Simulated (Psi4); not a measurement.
# B3LYP/6-31G(d) (spherical functions) run of C5H10 (1-pentene)

Aim: the energy change on altering one bond length of C5H10 (1-pentene) at B3LYP/6-31G* (spherical functions), from 2 runs. 

The calculation is run with Psi4 1.11.

1 further run of the same task is left out (set aside as unsound or not needed).

### Step 1. The system as given

C5H10 has 15 atoms, charge 0, and is taken as a singlet. SMILES: `C=CCCC`. The shape is that of a PBE0-D4/def2-TZVP optimisation. This is one conformer, not always the lowest.

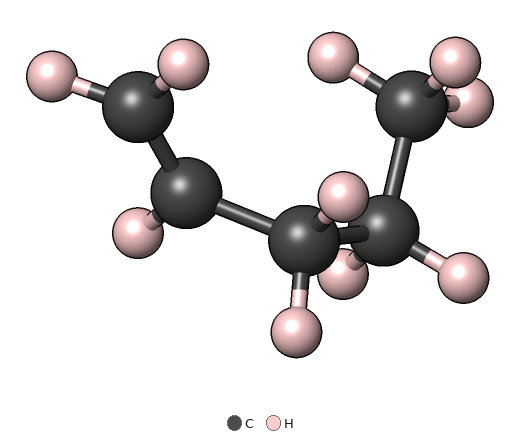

Viewed from a chosen angle; carbon dark grey, hydrogen pink.

### Step 2. Energy and forces at B3LYP/6-31G(d) (spherical functions)

c5h10.in

```
memory 1.6 GB

molecule m {
  C     -0.88023443     2.82495158     3.10160749
  C     -0.20163378     0.47148667     2.57683054
  C      1.76368139    -0.28553762     0.70222223
  C      0.72338716    -1.95870113    -1.41200336
  C     -1.16539410    -0.60679106    -3.09707215
  H     -2.32870950     3.24390387     4.48791057
  H      0.00075589     4.42347091     2.16335847
  H     -1.14366225    -1.07525416     3.55778737
  H      3.26620263    -1.31978473     1.68620262
  H      2.63579000     1.40709007    -0.11017103
  H      2.30527690    -2.65090781    -2.55094130
  H     -0.15968186    -3.63469923    -0.57428777
  H     -0.29800981     1.03141252    -4.01207754
  H     -2.78205480     0.07766774    -2.01085757
  H     -1.87536421    -1.85382133    -4.58088510
  units bohr
  symmetry c1
  no_reorient
  no_com
}

set basis 6-31G*
set reference rks
set puream true
set e_convergence 1e-09
set d_convergence 1e-08
set scf_type pk
set dft_radial_points 99
set dft_spherical_points 590

e_tot, wfn = gradient("b3lyp", return_wfn=True)
oeprop(wfn, "MAYER_INDICES", "LOWDIN_CHARGES", "QUADRUPOLE")
print_variables()
```

Run with:

```bash
psi4 c5h10.in c5h10.out -n 1
```

c5h10.out:

```text
Psi4 1.11 release

gradient() will perform analytic gradient computation.

   => Loading Basis Set <=

    Name: 6-31G*
    Role: ORBITAL
    Keyword: BASIS

         ---------------------------------------------------------
                                   SCF
                              RKS Reference
                        1 Threads,   1525 MiB Core
         ---------------------------------------------------------

  ==> Geometry <==

    Molecular point group: c1
    Full point group: C1

    Geometry (in Bohr), charge = 0, multiplicity = 1:

       Center              X                  Y                   Z               Mass
    ------------   -----------------  -----------------  -----------------  -----------------
         C           -0.880234430000     2.824951580000     3.101607490000    12.000000000000
         C           -0.201633780000     0.471486670000     2.576830540000    12.000000000000
         C            1.763681390000    -0.285537620000     0.702222230000    12.000000000000
[... 11 lines of this table left out ...]
         H           -1.875364210000    -1.853821330000    -4.580885100000     1.007825032230

  Running in c1 symmetry.

  Rotational constants: A =      0.30450  B =      0.10047  C =      0.08558 [cm^-1]
  Rotational constants: A =   9128.56998  B =   3012.07983  C =   2565.69129 [MHz]
  Nuclear repulsion =  174.111530670141377

  Charge       = 0
  Multiplicity = 1
  Electrons    = 40
  Nalpha       = 20
  Nbeta        = 20

  ==> Algorithm <==

  SCF Algorithm Type is PK.
  DIIS enabled.
  MOM disabled.
  Fractional occupation disabled.
  Guess Type is SAD.
  Energy threshold   = 1.00e-09
  Density threshold  = 1.00e-08
  Integral threshold = 1.00e-12

  ==> Primary Basis <==

  Basis Set: 6-31G*
    Blend: 6-31G*
    Number of shells: 50
    Number of basis functions: 90
    Number of Cartesian functions: 95
    Spherical Harmonics?: true
    Max angular momentum: 2

  ==> DFT Potential <==

   => LibXC <=

    Version 7.1.2

   => Composite Functional: B3LYP <=

    B3LYP Hyb-GGA Exchange-Correlation Functional

    Deriv               =              1
    GGA                 =           TRUE
    Meta                =          FALSE

    Exchange Hybrid     =           TRUE
    MP2 Hybrid          =          FALSE

   => Exchange Functionals <=

    0.0800   Slater exchange
    0.7200         Becke 88

   => Exact (HF) Exchange <=

    0.2000               HF

   => Correlation Functionals <=

    0.1900   Vosko, Wilk & Nusair (VWN5_RPA)
    0.8100   Lee, Yang & Parr

   => LibXC Density Thresholds  <==

    XC_HYB_GGA_XC_B3LYP:  1.00E-15

   => Molecular Quadrature <=

    Radial Scheme          =       TREUTLER
    Pruning Scheme         =           NONE
    Nuclear Scheme         =       TREUTLER

    Blocking Scheme        =         OCTREE
    BS radius alpha        =              1
    Pruning alpha          =              1
    Radial Points          =             99
    Spherical Points       =            590
    Total Points           =         813575
    Total Blocks           =           5612
    Max Points             =            256
    Max Functions          =             90
    Weights Tolerance      =       1.00E-15

  ==> Integral Setup <==

  Using in-core PK algorithm.
   Calculation information:
      Number of atoms:                  15
      Number of AO shells:              50
      Number of primitives:            115
      Number of atomic orbitals:        95
      Number of basis functions:        90

      Integral cutoff                 1.00e-12
      Number of threads:                 1

  Performing in-core PK
  Using 16773120 doubles for integral storage.
  We computed 757037 shell quartets total.
  Whereas there are 813450 unique shell quartets.

  ==> DiskJK: Disk-Based J/K Matrices <==

    J tasked:                  Yes
    K tasked:                  Yes
    wK tasked:                  No
    Memory [MiB]:              500
    Schwarz Cutoff:          1E-12

  Cached 33.3% of DFT collocation blocks in 0.582 [GiB].

  Minimum eigenvalue in the overlap matrix is 4.4589948942E-03.
  Reciprocal condition number of the overlap matrix is 8.1348363903E-04.
    Using symmetric orthogonalization.

  ==> Pre-Iterations <==

  SCF Guess: Superposition of Atomic Densities via on-the-fly atomic UHF (no occupation information).

   -------------------------
    Irrep   Nso     Nmo
   -------------------------
     A         90      90
   -------------------------
    Total      90      90
   -------------------------

  ==> Iterations <==

                        Total Energy        Delta E     RMS |[F,P]|

   @RKS iter SAD:  -195.75541084585529   -1.95755e+02   0.00000e+00
   @RKS iter   1:  -196.09144043292315   -3.36030e-01   9.78205e-03 ADIIS/DIIS
   @RKS iter   2:  -195.94819285043826    1.43248e-01   1.12593e-02 ADIIS/DIIS
   @RKS iter   3:  -196.52544928518395   -5.77256e-01   1.07121e-03 ADIIS/DIIS
   @RKS iter   4:  -196.52814989840459   -2.70061e-03   7.18608e-04 ADIIS/DIIS
   @RKS iter   5:  -196.53028817607398   -2.13828e-03   1.33764e-04 ADIIS/DIIS
   @RKS iter   6:  -196.53035886355130   -7.06875e-05   3.39980e-05 DIIS
   @RKS iter   7:  -196.53036360843276   -4.74488e-06   6.17844e-06 DIIS
   @RKS iter   8:  -196.53036377288797   -1.64455e-07   9.43386e-07 DIIS
   @RKS iter   9:  -196.53036377646285   -3.57488e-09   3.31062e-07 DIIS
   @RKS iter  10:  -196.53036377690950   -4.46647e-10   5.45331e-08 DIIS
   @RKS iter  11:  -196.53036377692160   -1.21076e-11   7.08819e-09 DIIS
  Energy and wave function converged.

  ==> Post-Iterations <==

   Electrons on quadrature grid:
      Ntotal   =   40.0000117369 ; deviation = 1.174e-05

    Orbital Energies [Eh]
    ---------------------

    Doubly Occupied:

       1A    -10.176140     2A    -10.172850     3A    -10.171681
       4A    -10.164676     5A    -10.158611     6A     -0.804995
       7A     -0.746673     8A     -0.675526     9A     -0.590548
      10A     -0.548023    11A     -0.459810    12A     -0.452231
      13A     -0.437184    14A     -0.400882    15A     -0.383019
      16A     -0.349904    17A     -0.344146    18A     -0.330001
      19A     -0.321852    20A     -0.250294

    Virtual:

      21A      0.027372    22A      0.104988    23A      0.121399
      24A      0.134299    25A      0.150481    26A      0.164193
      27A      0.172364    28A      0.182367    29A      0.194445
[... 19 lines of this table left out ...]
      87A      2.616484    88A      2.694273    89A      2.797435
      90A      2.900686

    Final Occupation by Irrep:
              A
    DOCC [    20 ]
    NA   [    20 ]
    NB   [    20 ]

  @RKS Final Energy:  -196.53036377692160

   => Energetics <=

    Nuclear Repulsion Energy =            174.1115306701413772
    One-Electron Energy =                -607.4162758916778557
    Two-Electron Energy =                 261.7916535560301554
    DFT Exchange-Correlation Energy =     -25.0172721114153234
    Empirical Dispersion Energy =           0.0000000000000000
    VV10 Nonlocal Energy =                  0.0000000000000000
    Total Energy =                       -196.5303637769216039

Computation Completed

Properties will be evaluated at   0.000000,   0.000000,   0.000000 [a0]

Properties computed using the SCF density matrix

 Multipole Moments:

 ------------------------------------------------------------------------------------
     Multipole            Electronic (a.u.)      Nuclear  (a.u.)        Total (a.u.)
 ------------------------------------------------------------------------------------

 L = 1.  Multiply by 2.5417464519 to convert [e a0] to [Debye]
 Dipole X            :         -1.0028938            1.0593804            0.0564866
 Dipole Y            :         -2.4328553            2.3215285           -0.1113268
 Dipole Z            :         -9.3255342            9.2855472           -0.0399870
 Magnitude           :                                                    0.1310853

 ------------------------------------------------------------------------------------

	total time  =         17 seconds =       0.28 minutes

         ------------------------------------------------------------
                                   SCF GRAD
         ------------------------------------------------------------

  ==> Geometry <==

    Molecular point group: c1
    Full point group: C1

    Geometry (in Bohr), charge = 0, multiplicity = 1:

       Center              X                  Y                   Z               Mass
    ------------   -----------------  -----------------  -----------------  -----------------
         C           -0.880234430000     2.824951580000     3.101607490000    12.000000000000
         C           -0.201633780000     0.471486670000     2.576830540000    12.000000000000
         C            1.763681390000    -0.285537620000     0.702222230000    12.000000000000
[... 11 lines of this table left out ...]
         H           -1.875364210000    -1.853821330000    -4.580885100000     1.007825032230

  Nuclear repulsion =  174.111530670141377

  ==> Basis Set <==

  Basis Set: 6-31G*
    Blend: 6-31G*
    Number of shells: 50
    Number of basis functions: 90
    Number of Cartesian functions: 95
    Spherical Harmonics?: true
    Max angular momentum: 2

  ==> DirectJKGrad: Integral-Direct SCF Gradients <==

    Gradient:                    1
    J tasked:                  Yes
    K tasked:                  Yes
    wK tasked:                  No
    Integrals threads:           1
    Schwarz Cutoff:          1E-12

  ==> DFT Potential <==

   => LibXC <=

    Version 7.1.2

   => Composite Functional: B3LYP <=

    B3LYP Hyb-GGA Exchange-Correlation Functional

    Deriv               =              1
    GGA                 =           TRUE
    Meta                =          FALSE

    Exchange Hybrid     =           TRUE
    MP2 Hybrid          =          FALSE

   => Exchange Functionals <=

    0.0800   Slater exchange
    0.7200         Becke 88

   => Exact (HF) Exchange <=

    0.2000               HF

   => Correlation Functionals <=

    0.1900   Vosko, Wilk & Nusair (VWN5_RPA)
    0.8100   Lee, Yang & Parr

   => LibXC Density Thresholds  <==

    XC_HYB_GGA_XC_B3LYP:  1.00E-15

   => Molecular Quadrature <=

    Radial Scheme          =       TREUTLER
    Pruning Scheme         =           NONE
    Nuclear Scheme         =       TREUTLER

    Blocking Scheme        =         OCTREE
    BS radius alpha        =              1
    Pruning alpha          =              1
    Radial Points          =             99
    Spherical Points       =            590
    Total Points           =         813575
    Total Blocks           =           5612
    Max Points             =            256
    Max Functions          =             90
    Weights Tolerance      =       1.00E-15

  -Total Gradient:
     Atom            X                  Y                   Z
    ------   -----------------  -----------------  -----------------
       1        0.002267444915    -0.007299518327    -0.001880980340
       2        0.001436853640     0.005410586748    -0.002503845134
       3       -0.004443987406    -0.000660600552    -0.000984799683
[... 11 lines of this table left out ...]
      15        0.000974781466     0.001324109329     0.001980119348

	total time  =          4 seconds =       0.07 minutes

Properties will be evaluated at   0.000000,   0.000000,   0.000000 [a0]
OEProp: No title given, name of density matrix used for the following properties is 'SCF density'

 Multipole Moments:

 ------------------------------------------------------------------------------------
     Multipole            Electronic (a.u.)      Nuclear  (a.u.)        Total (a.u.)
 ------------------------------------------------------------------------------------

 L = 1.  Multiply by 2.5417464519 to convert [e a0] to [Debye]
 Dipole X            :         -1.0028938            1.0593804            0.0564866
 Dipole Y            :         -2.4328553            2.3215285           -0.1113268
 Dipole Z            :         -9.3255342            9.2855472           -0.0399870
 Magnitude           :                                                    0.1310853

 L = 2.  Multiply by 1.3450342976 to convert [e a0^2] to [Debye ang]
 Quadrupole XX       :       -100.5742940           75.8765896          -24.6977044
 Quadrupole XY       :         32.3153509          -32.2706659            0.0446850
 Quadrupole XZ       :         -4.6814066            3.7506176           -0.9307889
[... 5 lines of this table left out ...]
 Traceless ZZ        :       -102.5400698          102.0452132           -0.4948565

 ------------------------------------------------------------------------------------
  Lowdin Charges: (a.u.)
   Center  Symbol    Alpha    Beta     Spin     Total
       1     C     3.14071  3.14071  0.00000 -0.28142
       2     C     3.06182  3.06182  0.00000 -0.12365
       3     C     3.11585  3.11585  0.00000 -0.23170
[... 11 lines of this table left out ...]
      15     H     0.43825  0.43825  0.00000  0.12350

  Total alpha = 20.00000, Total beta = 20.00000, Total charge = -0.00000

  Mayer Bond Indices:

  Irrep: 1 Size: 15 x 15

                 1                   2                   3                   4                   5

    1     0.00000000000000     1.98285541252333     0.01530787712338     0.01792684601171     0.00363117336941
    2     1.98285541252333     0.00000000000000     1.03575785410436    -0.00599701534013     0.00080587273218
    3     0.01530787712338     1.03575785410436     0.00000000000000     0.99593495004695    -0.01060894987976
[... 11 lines of this table left out ...]
   15     0.00023541065855     0.00084349774473     0.00654103354673    -0.00590756109796     0.95355860457291

                 6                   7                   8                   9                  10

    1     0.93759503625405     0.93735957471453    -0.01194504115132     0.01970759823052     0.00178803466325
    2    -0.00133280606904    -0.00635123552511     0.93166382847135    -0.00966860420657    -0.01175159396278
    3     0.01006858979785     0.00160041510784    -0.01136848872470     0.93039860532745     0.93801727451299
[... 11 lines of this table left out ...]
   15     0.00000584649991     0.00001503651540    -0.00002828308776     0.00225851694852     0.00024336524763

                11                  12                  13                  14                  15

    1     0.00411998149550     0.00031504624070     0.00036566852593     0.00701639123980     0.00023541065855
    2     0.00634253497244     0.00070118328054     0.00003835447762     0.00989732399734     0.00084349774473
    3    -0.00767555582262    -0.01000972162909     0.00054345247995    -0.00052062393781     0.00654103354673
[... 11 lines of this table left out ...]
   15    -0.00004161179503    -0.00004069132347    -0.01157646188831    -0.01142950619091     0.00000000000000

  Atomic Valences:

 #  #
 Irrep: 1
      1:    3.916279009899336
      2:    3.933804607200248
      3:    3.893986712053519
      4:    3.883256544892496
      5:    3.859809208641952
      6:    0.941340408518299
      7:    0.943320363723033
      8:    0.938100125244746
      9:    0.928190231363807
     10:    0.937286184760181
     11:    0.930740880578340
     12:    0.932157611261650
     13:    0.936193682645607
     14:    0.940241189055812
     15:    0.934677196350950

  Variable Map:
  ----------------------------------------------------------------------------
  "CURRENT ENERGY"              =>    -196.530363776922
  "CURRENT REFERENCE ENERGY"    =>    -196.530363776922
  "DD SOLVATION ENERGY"         =>       0.000000000000
  "DFT FUNCTIONAL TOTAL ENERGY" =>    -196.530363776922
  "DFT TOTAL ENERGY"            =>    -196.530363776922
  "DFT VV10 ENERGY"             =>       0.000000000000
  "DFT XC ENERGY"               =>     -25.017272111415
  "GRID ELECTRONS ALPHA"        =>      20.000005868467
  "GRID ELECTRONS BETA"         =>      20.000005868467
  "GRID ELECTRONS TOTAL"        =>      40.000011736935
  "NUCLEAR REPULSION ENERGY"    =>     174.111530670141
  "ONE-ELECTRON ENERGY"         =>    -607.416275891678
  "PCM POLARIZATION ENERGY"     =>       0.000000000000
  "PE ENERGY"                   =>       0.000000000000
  "SCF ITERATION ENERGY"        =>    -196.530363776922
  "SCF ITERATIONS"              =>      11.000000000000
  "SCF TOTAL ENERGY"            =>    -196.530363776922
  "TWO-ELECTRON ENERGY"         =>     261.791653556030
  "XC GRID RADIAL POINTS"       =>      99.000000000000
  "XC GRID SPHERICAL POINTS"    =>     590.000000000000
  "XC GRID TOTAL POINTS"        =>  813575.000000000000

  Array Variable Map:
  ----------------------------------------------------------------------------
  "CURRENT DIPOLE"              =>       0.056486618584 ... -0.039987008319 1 by 3
  "CURRENT GRADIENT"            =>       0.002267444915 ... 0.001980119348 15 by 3
  "DFT TOTAL GRADIENT"          =>       0.002267444915 ... 0.001980119348 15 by 3
  "DIPOLE"                      =>       0.056486618584 ... -0.039987008319 1 by 3
  "QUADRUPOLE"                  =>     -24.697704446169 ... -25.084401290223 1 by 6
  "SCF DIPOLE"                  =>       0.056486618584 ... -0.039987008319 1 by 3
  "SCF TOTAL ENERGIES"          =>    -195.755410845855 ... -196.530363776922 1 by 12
  "SCF TOTAL GRADIENT"          =>       0.002267444915 ... 0.001980119348 15 by 3

    Psi4 run time: 0:00:21.12
```

It took 22 s on 1 thread of AMD EPYC 9R45 (Zen 5), shared host; peak memory 1 GiB.

[end of part 1 of 2]
